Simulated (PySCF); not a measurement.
# C₃H₃BCl₂: core binding energies at several levels of theory, part 3 of 4

PySCF 2.14.0. Atoms count from 0.

## 8. Core-electron binding energies: SCAN, X2C

The job: settings as JSON, then the geometry in Å.

```
{"job": {"kind": "xps", "basis": "pcX-1"}, "charge": 0, "multiplicity": 1}
C      1.736002     0.536902    -0.286900
C      0.704218     0.158801     0.222666
C     -0.572545    -0.279943     0.769301
B     -1.659120     0.072842    -0.319244
Cl    -2.344978     1.677126    -0.396309
Cl    -2.169978    -1.120296    -1.489139
H      2.655859     0.868068    -0.732019
H     -0.782269     0.247563     1.714209
H     -0.548017    -1.362493     0.971279
```

Method: delta-SCF UKS SCAN, pcX-1 on the ionised atom, pcseg-1 elsewhere, spin-free X2C.

Log:

```text
ground state, core basis on atom 0 (C), 117 functions
  cycle   1  E = -1063.85540475  |g| = 4.51e-01
  cycle   2  E = -1063.82888128  |g| = 5.35e-01
  cycle   3  E = -1063.90546589  |g| = 1.47e-01
  cycle   4  E = -1063.91067646  |g| = 6.57e-02
  cycle   5  E = -1063.91168703  |g| = 2.20e-02
  cycle   6  E = -1063.91180510  |g| = 5.08e-03
  cycle   7  E = -1063.91180806  |g| = 1.09e-03
  cycle   8  E = -1063.91181108  |g| = 2.93e-04
  E(ground) = -1063.92598424 Eh
hole in C 1s of atom 0
  cycle   1  E = -1052.66557587  |g| = 1.50e+00
  cycle   2  E = -1049.93795492  |g| = 2.38e+00
  cycle   3  E = -1052.97350976  |g| = 6.24e-01
  cycle   4  E = -1053.05952765  |g| = 6.19e-01
  cycle   5  E = -1053.20744383  |g| = 2.46e-01
  cycle   6  E = -1053.23580094  |g| = 4.67e-02
  cycle   7  E = -1053.23693664  |g| = 2.34e-02
  cycle   8  E = -1053.23738446  |g| = 9.66e-03
  cycle   9  E = -1053.23757341  |g| = 6.35e-03
  cycle  10  E = -1053.23768241  |g| = 3.89e-03
  cycle  11  E = -1053.23770433  |g| = 1.69e-03
  cycle  12  E = -1053.23770818  |g| = 7.04e-04
  cycle  13  E = -1053.23770899  |g| = 4.27e-04
  E(ion) = -1053.25063974 Eh   <S^2> = 0.8285   hole on atom = 1.000   binding energy = 290.491 eV
ground state, core basis on atom 1 (C), 117 functions
  cycle   1  E = -1063.90999374  |g| = 6.40e-02
  cycle   2  E = -1063.90284802  |g| = 1.76e-01
  cycle   3  E = -1063.91095206  |g| = 8.74e-03
  cycle   4  E = -1063.91096719  |g| = 5.21e-03
  cycle   5  E = -1063.91097346  |g| = 1.02e-03
  cycle   6  E = -1063.91097418  |g| = 2.83e-04
  E(ground) = -1063.92535469 Eh
hole in C 1s of atom 1
  cycle   1  E = -1052.64795221  |g| = 1.51e+00
  cycle   2  E = -1050.37516967  |g| = 2.30e+00
  cycle   3  E = -1053.02093509  |g| = 5.06e-01
  cycle   4  E = -1053.08857244  |g| = 5.02e-01
  cycle   5  E = -1053.18558042  |g| = 2.31e-01
  cycle   6  E = -1053.20962267  |g| = 7.09e-02
  cycle   7  E = -1053.21262606  |g| = 2.27e-02
  cycle   8  E = -1053.21320250  |g| = 1.11e-02
  cycle   9  E = -1053.21356595  |g| = 7.76e-03
  cycle  10  E = -1053.21376995  |g| = 4.38e-03
  cycle  11  E = -1053.21380739  |g| = 2.12e-03
  cycle  12  E = -1053.21381129  |g| = 1.31e-03
  cycle  13  E = -1053.21381592  |g| = 4.40e-04
  E(ion) = -1053.22665817 Eh   <S^2> = 0.8636   hole on atom = 1.000   binding energy = 291.126 eV
ground state, core basis on atom 2 (C), 117 functions
  cycle   1  E = -1063.90871967  |g| = 4.63e-02
  cycle   2  E = -1063.90706678  |g| = 9.07e-02
  cycle   3  E = -1063.90904212  |g| = 2.50e-02
  cycle   4  E = -1063.90920570  |g| = 4.00e-03
  cycle   5  E = -1063.90920688  |g| = 1.43e-03
  cycle   6  E = -1063.90921071  |g| = 1.80e-04
  E(ground) = -1063.92324300 Eh
hole in C 1s of atom 2
  cycle   1  E = -1052.63094089  |g| = 1.51e+00
  cycle   2  E = -1051.72748611  |g| = 1.91e+00
  cycle   3  E = -1052.91139898  |g| = 7.22e-01
  cycle   4  E = -1053.05983961  |g| = 4.91e-01
  cycle   5  E = -1053.18670329  |g| = 9.71e-02
  cycle   6  E = -1053.19041242  |g| = 4.78e-02
  cycle   7  E = -1053.19166939  |g| = 1.01e-02
  cycle   8  E = -1053.19173593  |g| = 4.09e-03
  cycle   9  E = -1053.19175570  |g| = 1.91e-03
  cycle  10  E = -1053.19176719  |g| = 1.37e-03
  cycle  11  E = -1053.19177072  |g| = 9.23e-04
  cycle  12  E = -1053.19177850  |g| = 6.37e-04
  cycle  13  E = -1053.19178018  |g| = 5.03e-04
  cycle  14  E = -1053.19178127  |g| = 2.37e-04
  E(ion) = -1053.20395739 Eh   <S^2> = 0.7698   hole on atom = 1.000   binding energy = 291.687 eV
ground state, core basis on atom 3 (B), 117 functions
  cycle   1  E = -1063.90490193  |g| = 3.62e-02
  cycle   2  E = -1063.90438978  |g| = 5.27e-02
  cycle   3  E = -1063.90504441  |g| = 2.04e-02
  cycle   4  E = -1063.90514347  |g| = 7.61e-03
  cycle   5  E = -1063.90515853  |g| = 1.97e-03
  cycle   6  E = -1063.90516075  |g| = 1.47e-04
  E(ground) = -1063.92125828 Eh
hole in B 1s of atom 3
  cycle   1  E = -1056.18755605  |g| = 1.18e+00
  cycle   2  E = -1053.59145546  |g| = 2.33e+00
  cycle   3  E = -1056.45062786  |g| = 4.97e-01
  cycle   4  E = -1056.33152934  |g| = 5.75e-01
  cycle   5  E = -1056.58908635  |g| = 2.32e-01
  cycle   6  E = -1056.59741402  |g| = 1.77e-01
  cycle   7  E = -1056.61228658  |g| = 7.93e-02
  cycle   8  E = -1056.61381064  |g| = 5.57e-02
  cycle   9  E = -1056.61487197  |g| = 3.19e-02
  cycle  10  E = -1056.61545168  |g| = 1.68e-02
  cycle  11  E = -1056.61554213  |g| = 2.30e-02
  cycle  12  E = -1056.61560747  |g| = 6.93e-03
  cycle  13  E = -1056.61573001  |g| = 8.27e-02
  cycle  14  E = -1056.61603776  |g| = 6.38e-02
  cycle  15  E = -1056.61602755  |g| = 5.74e-02
  cycle  16  E = -1056.61554228  |g| = 8.34e-02
  cycle  17  E = -1056.61562883  |g| = 1.52e-02
  cycle  18  E = -1056.61637980  |g| = 1.13e-01
  cycle  19  E = -1056.57622989  |g| = 4.21e-01
  cycle  20  E = -1056.61559872  |g| = 2.09e-02
  cycle  21  E = -1056.61565353  |g| = 5.32e-03
  cycle  22  E = -1056.61560139  |g| = 4.09e-02
  cycle  23  E = -1056.61561855  |g| = 6.27e-03
  cycle  24  E = -1056.61562435  |g| = 4.77e-03
  cycle  25  E = -1056.61560686  |g| = 1.78e-02
  cycle  26  E = -1056.61489899  |g| = 9.44e-02
  cycle  27  E = -1056.61544551  |g| = 5.41e-02
  cycle  28  E = -1056.61098241  |g| = 1.76e-01
  cycle  29  E = -1056.54533672  |g| = 5.47e-01
  cycle  30  E = -1056.56734203  |g| = 4.59e-01
  cycle  31  E = -1056.49670870  |g| = 7.05e-01
  cycle  32  E = -1056.55917356  |g| = 4.93e-01
  cycle  33  E = -1056.58980269  |g| = 3.49e-01
  cycle  34  E = -1056.61126430  |g| = 1.72e-01
  cycle  35  E = -1056.61567731  |g| = 1.44e-02
  cycle  36  E = -1056.61565125  |g| = 6.67e-03
  cycle  37  E = -1056.61564100  |g| = 5.03e-03
  cycle  38  E = -1056.61115060  |g| = 1.73e-01
  cycle  39  E = -1056.61558426  |g| = 4.09e-02
  cycle  40  E = -1056.61561773  |g| = 8.84e-03
  cycle  41  E = -1056.61562010  |g| = 5.12e-03
  cycle  42  E = -1056.61561931  |g| = 5.96e-03
  cycle  43  E = -1056.61562691  |g| = 4.55e-03
  cycle  44  E = -1056.61562563  |g| = 4.07e-03
  cycle  45  E = -1056.61562846  |g| = 3.59e-03
  cycle  46  E = -1056.61563329  |g| = 3.63e-03
  cycle  47  E = -1056.61565485  |g| = 2.54e-02
  cycle  48  E = -1056.61562217  |g| = 7.66e-03
  cycle  49  E = -1056.61562338  |g| = 5.46e-03
  cycle  50  E = -1056.61557604  |g| = 4.62e-02
hole again with damping 0.5
  cycle   1  E = -1056.18755605  |g| = 1.18e+00
  cycle   2  E = -1053.59145546  |g| = 2.33e+00
  cycle   3  E = -1054.60545401  |g| = 1.77e+00
  cycle   4  E = -1054.67958323  |g| = 1.61e+00
  cycle   5  E = -1055.09760357  |g| = 1.55e+00
  cycle   6  E = -1049.66906205  |g| = 2.97e+00
  cycle   7  E = -1056.14072787  |g| = 8.69e-01
  cycle   8  E = -1056.46620989  |g| = 4.85e-01
  cycle   9  E = -1056.57909923  |g| = 2.06e-01
  cycle  10  E = -1056.60647064  |g| = 9.72e-02
  cycle  11  E = -1056.61517311  |g| = 1.83e-02
  cycle  12  E = -1056.61501001  |g| = 7.54e-02
  cycle  13  E = -1056.41733640  |g| = 9.03e-01
  cycle  14  E = -1056.61549066  |g| = 4.50e-02
  cycle  15  E = -1056.61530706  |g| = 2.38e-02
  cycle  16  E = -1056.61544565  |g| = 1.47e-02
  cycle  17  E = -1056.61545958  |g| = 5.34e-02
  cycle  18  E = -1056.61542493  |g| = 6.61e-02
  cycle  19  E = -1056.61545054  |g| = 5.80e-02
  cycle  20  E = -1056.61563927  |g| = 1.43e-02
  cycle  21  E = -1056.61564703  |g| = 1.30e-02
  cycle  22  E = -1056.61568995  |g| = 8.61e-03
  cycle  23  E = -1056.61574971  |g| = 5.29e-03
  cycle  24  E = -1056.61575456  |g| = 4.37e-03
  cycle  25  E = -1056.61575552  |g| = 4.45e-03
  cycle  26  E = -1056.61575503  |g| = 2.83e-03
  cycle  27  E = -1056.61576256  |g| = 1.44e-03
  cycle  28  E = -1056.61576526  |g| = 1.09e-03
  cycle  29  E = -1056.61576244  |g| = 8.87e-04
  cycle  30  E = -1056.61576581  |g| = 7.09e-04
  cycle  31  E = -1056.61576451  |g| = 1.89e-04
  E(ion) = -1056.62739643 Eh   <S^2> = 0.9379   hole on atom = 0.999   binding energy = 198.476 eV
ground state, core basis on atom 4 (Cl), 129 functions
  cycle   1  E = -1064.09048062  |g| = 3.13e-01
  cycle   2  E = -1064.09062302  |g| = 2.51e-02
  cycle   3  E = -1064.09057981  |g| = 1.73e-02
  cycle   4  E = -1064.09060553  |g| = 1.60e-02
  cycle   5  E = -1064.09066341  |g| = 5.52e-03
  cycle   6  E = -1064.09066852  |g| = 4.13e-04
  E(ground) = -1064.08874166 Eh
hole in Cl 1s of atom 4
  cycle   1  E = -958.86736244  |g| = 5.47e+00
  cycle   2  E = -959.24805855  |g| = 2.16e+00
  cycle   3  E = -959.69472207  |g| = 8.68e-01
  cycle   4  E = -959.93133555  |g| = 5.41e-01
  cycle   5  E = -960.06794778  |g| = 2.74e-01
  cycle   6  E = -960.10398112  |g| = 9.11e-02
  cycle   7  E = -960.10818943  |g| = 3.22e-02
  cycle   8  E = -960.10873565  |g| = 7.07e-03
  cycle   9  E = -960.10876394  |g| = 1.69e-03
  cycle  10  E = -960.10876562  |g| = 8.01e-04
  cycle  11  E = -960.10876534  |g| = 2.18e-04
  E(ion) = -960.11506902 Eh   <S^2> = 0.7521   hole on atom = 1.000   binding energy = 2829.268 eV
hole in Cl 2p of atom 4
  cycle   1  E = -1056.00160783  |g| = 1.70e+00
  cycle   2  E = -1055.94107542  |g| = 1.26e+00
  cycle   3  E = -1056.33589534  |g| = 4.38e-01
  cycle   4  E = -1056.41941325  |g| = 2.71e-01
  cycle   5  E = -1056.45013552  |g| = 1.42e-01
  cycle   6  E = -1056.46069257  |g| = 3.44e-02
  cycle   7  E = -1056.46129896  |g| = 8.10e-03
  cycle   8  E = -1056.46133276  |g| = 2.19e-03
  cycle   9  E = -1056.46133684  |g| = 1.22e-03
  cycle  10  E = -1056.46133840  |g| = 2.96e-04
  E(ion) = -1056.46823629 Eh   <S^2> = 0.7514   hole on atom = 1.001   binding energy = 207.365 eV
  2p3/2 = 206.764 eV   2p1/2 = 208.407 eV
```

It took 39 s on 1 thread of Arm Neoverse V1, shared host; peak memory 0.55 GiB.

Binding energies by hole, beside the orbital energy of the ground state; the difference holds orbital relaxation and, for a density functional, its self-interaction error:

```
       hole  stands for                      environment  ΔSCF (eV; 2p as the shell's mean)  −ε (eV)   ⟨S²⟩
  C1s on C0          C0           terminal alkyne carbon                             290.49    273.6  0.829
  C1s on C1          C1                    alkyne carbon                  291.13 (doubtful)    274.1  0.864
  C1s on C2          C2  propargylic sp3 CH2 bonded to B                             291.69    274.5  0.770
  B1s on B3          B3          boron bonded to C, 2 Cl                  198.48 (doubtful)    183.1  0.938
Cl1s on Cl4    Cl4, Cl5             chlorine bonded to B                            2829.27   2764.3  0.752
Cl2p on Cl4    Cl4, Cl5             chlorine bonded to B                             207.31    194.1  0.751
```

Each hole run stands for the others of its class of like atoms.

Doubtful: the ion did not converge, its hole moved, or its ⟨S²⟩ is well above 0.75.

With the spin-orbit splitting: Cl4 2p3/2 206.76, 2p1/2 208.41 eV. The table gives each 2p level as the mean over the whole 2p shell (two parts 2p3/2, one part 2p1/2), which differs a little from the single hole in the log.

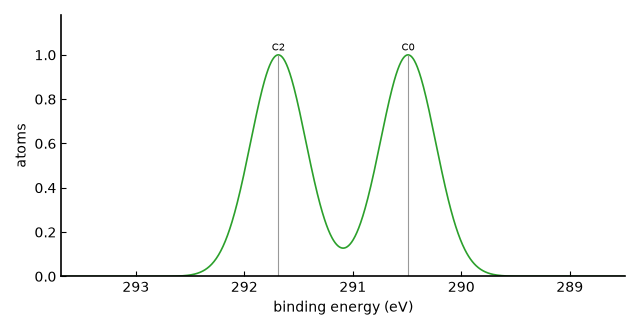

The C1s photoelectron lines, weighted by the number of atoms. Only 2 of the 3 C atoms are covered by sound results. Lines are broadened to a width of 0.60 eV (Gaussian).

## 9. X-ray photoelectron lines: SCAN, X2C

Settings changed since step 8:

```diff
@@ -1,2 +1,2 @@
-{"job": {"kind": "xps", "basis": "pcX-1"}, "charge": 0, "multiplicity": 1}
+{"job": {"kind": "xps", "basis": "def2-TZVP"}, "charge": 0, "multiplicity": 1}
 C      1.736002     0.536902    -0.286900
```

With the program's defaults for keys left out, this is: delta-SCF UKS SCAN, def2-TZVP on the ionised atom, pcseg-1 elsewhere, spin-free X2C.

Log:

```text
ground state, core basis on atom 0 (C), 124 functions
  cycle   1  E = -1063.87069350  |g| = 4.63e-01
  cycle   2  E = -1063.83731025  |g| = 5.64e-01
  cycle   3  E = -1063.92502142  |g| = 1.41e-01
  cycle   4  E = -1063.92974182  |g| = 6.70e-02
  cycle   5  E = -1063.93080208  |g| = 2.21e-02
  cycle   6  E = -1063.93091934  |g| = 5.40e-03
  cycle   7  E = -1063.93092729  |g| = 1.11e-03
  cycle   8  E = -1063.93092766  |g| = 3.74e-04
  E(ground) = -1063.94567494 Eh
hole in C 1s of atom 0
  cycle   1  E = -1052.68373450  |g| = 1.46e+00
  cycle   2  E = -1049.80489038  |g| = 2.25e+00
  cycle   3  E = -1052.91644943  |g| = 6.80e-01
  cycle   4  E = -1053.08445081  |g| = 5.79e-01
  cycle   5  E = -1053.20514945  |g| = 2.74e-01
  cycle   6  E = -1053.24102545  |g| = 4.99e-02
  cycle   7  E = -1053.24230353  |g| = 2.58e-02
  cycle   8  E = -1053.24281254  |g| = 9.83e-03
  cycle   9  E = -1053.24301289  |g| = 6.39e-03
  cycle  10  E = -1053.24314284  |g| = 4.05e-03
  cycle  11  E = -1053.24317190  |g| = 2.11e-03
  cycle  12  E = -1053.24317675  |g| = 8.71e-04
  cycle  13  E = -1053.24317766  |g| = 5.88e-04
  cycle  14  E = -1053.24317837  |g| = 1.29e-04
  E(ion) = -1053.25646056 Eh   <S^2> = 0.8270   hole on atom = 1.000   binding energy = 290.868 eV
ground state, core basis on atom 1 (C), 124 functions
  cycle   1  E = -1063.93165786  |g| = 3.54e-02
  cycle   2  E = -1063.92964456  |g| = 9.36e-02
  cycle   3  E = -1063.93196152  |g| = 9.12e-03
  cycle   4  E = -1063.93198161  |g| = 2.31e-03
  cycle   5  E = -1063.93198265  |g| = 9.33e-04
  cycle   6  E = -1063.93198330  |g| = 2.30e-04
  E(ground) = -1063.94700489 Eh
hole in C 1s of atom 1
  cycle   1  E = -1052.66784308  |g| = 1.47e+00
  cycle   2  E = -1050.25089450  |g| = 2.20e+00
  cycle   3  E = -1052.97179155  |g| = 5.69e-01
  cycle   4  E = -1053.09354798  |g| = 5.13e-01
  cycle   5  E = -1053.18764909  |g| = 2.47e-01
  cycle   6  E = -1053.21649813  |g| = 7.38e-02
  cycle   7  E = -1053.21965426  |g| = 2.31e-02
  cycle   8  E = -1053.22018478  |g| = 1.09e-02
  cycle   9  E = -1053.22047874  |g| = 7.92e-03
  cycle  10  E = -1053.22071104  |g| = 4.75e-03
  cycle  11  E = -1053.22079665  |g| = 2.51e-03
  cycle  12  E = -1053.22080597  |g| = 1.53e-03
  cycle  13  E = -1053.22080886  |g| = 9.61e-04
  cycle  14  E = -1053.22081077  |g| = 2.30e-04
  E(ion) = -1053.23398838 Eh   <S^2> = 0.8599   hole on atom = 1.000   binding energy = 291.516 eV
ground state, core basis on atom 2 (C), 124 functions
  cycle   1  E = -1063.92730707  |g| = 2.58e-02
  cycle   2  E = -1063.92662610  |g| = 5.65e-02
  cycle   3  E = -1063.92743343  |g| = 1.21e-02
  cycle   4  E = -1063.92747238  |g| = 2.33e-03
  cycle   5  E = -1063.92747549  |g| = 4.42e-04
  E(ground) = -1063.94193255 Eh
hole in C 1s of atom 2
  cycle   1  E = -1052.64904247  |g| = 1.47e+00
  cycle   2  E = -1051.73317087  |g| = 1.82e+00
  cycle   3  E = -1052.86900712  |g| = 7.75e-01
  cycle   4  E = -1053.07727969  |g| = 4.72e-01
  cycle   5  E = -1053.19206358  |g| = 1.01e-01
  cycle   6  E = -1053.19641883  |g| = 4.57e-02
  cycle   7  E = -1053.19755314  |g| = 1.07e-02
  cycle   8  E = -1053.19762728  |g| = 4.26e-03
  cycle   9  E = -1053.19764936  |g| = 2.06e-03
  cycle  10  E = -1053.19765872  |g| = 1.44e-03
  cycle  11  E = -1053.19766508  |g| = 9.61e-04
  cycle  12  E = -1053.19767103  |g| = 6.66e-04
  cycle  13  E = -1053.19767498  |g| = 5.21e-04
  cycle  14  E = -1053.19767485  |g| = 2.60e-04
  E(ion) = -1053.20976020 Eh   <S^2> = 0.7690   hole on atom = 1.000   binding energy = 292.037 eV
ground state, core basis on atom 3 (B), 124 functions
  cycle   1  E = -1063.92509871  |g| = 5.57e-02
  cycle   2  E = -1063.92316229  |g| = 9.77e-02
  cycle   3  E = -1063.92589048  |g| = 1.59e-02
  cycle   4  E = -1063.92594700  |g| = 6.97e-03
  cycle   5  E = -1063.92595780  |g| = 7.43e-04
  cycle   6  E = -1063.92596006  |g| = 1.36e-04
  E(ground) = -1063.94189380 Eh
hole in B 1s of atom 3
  cycle   1  E = -1056.20920631  |g| = 1.16e+00
  cycle   2  E = -1053.61007948  |g| = 2.22e+00
  cycle   3  E = -1056.41979767  |g| = 5.60e-01
  cycle   4  E = -1056.53508785  |g| = 3.57e-01
  cycle   5  E = -1056.58368060  |g| = 2.51e-01
  cycle   6  E = -1056.61923228  |g| = 7.19e-02
  cycle   7  E = -1056.62167089  |g| = 4.63e-02
  cycle   8  E = -1056.62348730  |g| = 1.42e-02
  cycle   9  E = -1056.62357881  |g| = 1.80e-02
  cycle  10  E = -1056.62389710  |g| = 1.03e-02
  cycle  11  E = -1056.62403806  |g| = 3.01e-03
  cycle  12  E = -1056.62404947  |g| = 1.68e-03
  cycle  13  E = -1056.62405145  |g| = 1.32e-03
  cycle  14  E = -1056.62405295  |g| = 5.86e-04
  cycle  15  E = -1056.62405571  |g| = 5.41e-04
  cycle  16  E = -1056.62405583  |g| = 2.76e-04
  E(ion) = -1056.63606804 Eh   <S^2> = 0.9170   hole on atom = 0.998   binding energy = 198.802 eV
ground state, core basis on atom 4 (Cl), 126 functions
  cycle   1  E = -1063.93878569  |g| = 4.22e-02
  cycle   2  E = -1063.93885592  |g| = 2.63e-02
  cycle   3  E = -1063.93897765  |g| = 1.11e-02
  cycle   4  E = -1063.93900143  |g| = 6.73e-03
  cycle   5  E = -1063.93901519  |g| = 5.07e-04
  cycle   6  E = -1063.93901329  |g| = 1.53e-04
  E(ground) = -1063.93588882 Eh
hole in Cl 1s of atom 4
  cycle   1  E = -958.70806744  |g| = 3.72e+00
  cycle   2  E = -955.72763105  |g| = 2.63e+00
  cycle   3  E = -940.15460246  |g| = 3.52e+00
  cycle   4  E = -959.71652733  |g| = 3.86e-01
  cycle   5  E = -959.69933301  |g| = 4.27e-01
  cycle   6  E = -959.79790358  |g| = 8.99e-02
  cycle   7  E = -959.79849400  |g| = 8.23e-02
  cycle   8  E = -959.80152837  |g| = 4.44e-02
  cycle   9  E = -959.80255747  |g| = 1.09e-02
  cycle  10  E = -959.80262948  |g| = 1.60e-03
  cycle  11  E = -959.80263019  |g| = 4.63e-04
  E(ion) = -959.81076159 Eh   <S^2> = 0.7518   hole on atom = 1.000   binding energy = 2833.389 eV
hole in Cl 2p of atom 4
  cycle   1  E = -1055.84245212  |g| = 1.62e+00
  cycle   2  E = -1052.58269367  |g| = 2.25e+00
  cycle   3  E = -1055.23552841  |g| = 1.28e+00
  cycle   4  E = -1056.21827309  |g| = 3.51e-01
  cycle   5  E = -1056.16837590  |g| = 4.73e-01
  cycle   6  E = -1056.28394928  |g| = 1.36e-01
  cycle   7  E = -1056.29331656  |g| = 2.44e-02
  cycle   8  E = -1056.29361916  |g| = 6.50e-03
  cycle   9  E = -1056.29364207  |g| = 3.05e-03
  cycle  10  E = -1056.29364478  |g| = 1.32e-03
  cycle  11  E = -1056.29364748  |g| = 2.71e-04
  E(ion) = -1056.29971677 Eh   <S^2> = 0.7513   hole on atom = 1.001   binding energy = 207.791 eV
  2p3/2 = 207.206 eV   2p1/2 = 208.828 eV
```

Run time: 30 s. Hardware: 1 thread of Arm Neoverse V1, shared host; peak memory 0.55 GiB.

The holes in one table. −ε is the ground-state orbital energy:

```
       hole  stands for                      environment  ΔSCF (eV; 2p as the shell's mean)  −ε (eV)   ⟨S²⟩
  C1s on C0          C0           terminal alkyne carbon                             290.87    273.6  0.827
  C1s on C1          C1                    alkyne carbon                  291.52 (doubtful)    274.1  0.860
  C1s on C2          C2  propargylic sp3 CH2 bonded to B                             292.04    274.5  0.769
  B1s on B3          B3          boron bonded to C, 2 Cl                  198.80 (doubtful)    183.0  0.917
Cl1s on Cl4    Cl4, Cl5             chlorine bonded to B                            2833.39   2765.0  0.752
Cl2p on Cl4    Cl4, Cl5             chlorine bonded to B                             207.75    194.3  0.751
```

Each hole run stands for the others of its class of like atoms.

Doubtful: the ion did not converge, its hole moved, or its ⟨S²⟩ is well above 0.75.

With the spin-orbit splitting: Cl4 2p3/2 207.21, 2p1/2 208.83 eV. The table gives each 2p level as the mean over the whole 2p shell (two parts 2p3/2, one part 2p1/2), which differs a little from the single hole in the log.

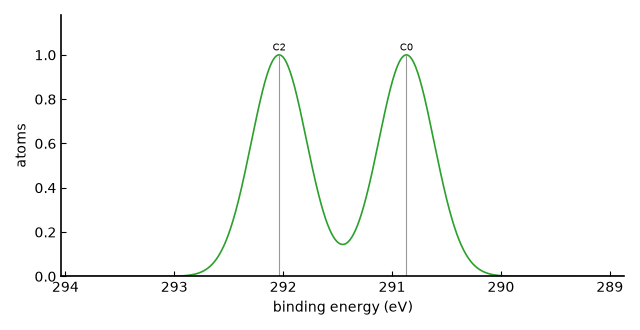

The C1s photoelectron lines, weighted by the number of atoms. Only 2 of the 3 C atoms are covered by sound results. Lines are broadened to a width of 0.60 eV (Gaussian).

(Part 3 of 4 ends here.)
